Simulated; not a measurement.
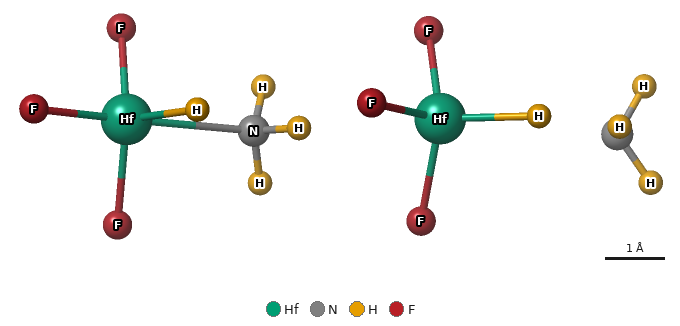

Two geometries of HfNH$_{4}$F$_{3}$, drawn at one scale. One is the start of a relaxation, the other its converged end. Style: ball-and-stick. Shown at a tilt.

These are results of RKS PBE-D4/def2-SVP, not measurements. Set-up: no spin polarisation; force threshold 0.03 eV/Å; at most 50 steps.

Q: Which one is relaxed?

A: The left one is the relaxed one. The run was meant to prepare an end point of a later path (reaction) calculation, from a guessed geometry; whether the relaxed structure still is that end point isn't judged here. An H atom moves most after the best rigid fit: 0.86 Å. By element the largest moves are H 0.86 Å, F 0.63 Å, N 0.49 Å, Hf 0.46 Å. Among the contacts that change: H–Hf 4.139 → 3.008 Å, H–Hf 4.024 → 3.007 Å, Hf–N 3.391 → 2.455 Å, H–Hf 3.102 → 2.980 Å. New bonds form, among them: Hf–N (3.39 → 2.45 Å). Among the angles between lasting bonds that change: F–Hf–H 103.3° → 95.5°, F–Hf–F 107.7° → 102.8°, F–Hf–H 109.4° → 114.0°. Over 8 geometry steps the energy falls by 18.8 kcal/mol. Largest force component: 0.66 eV/Å at the start, 0.016 eV/Å at the end. Cost: 27 s on 2 threads of Arm Neoverse V1, with other jobs on the host, peak memory 0.21 GiB.
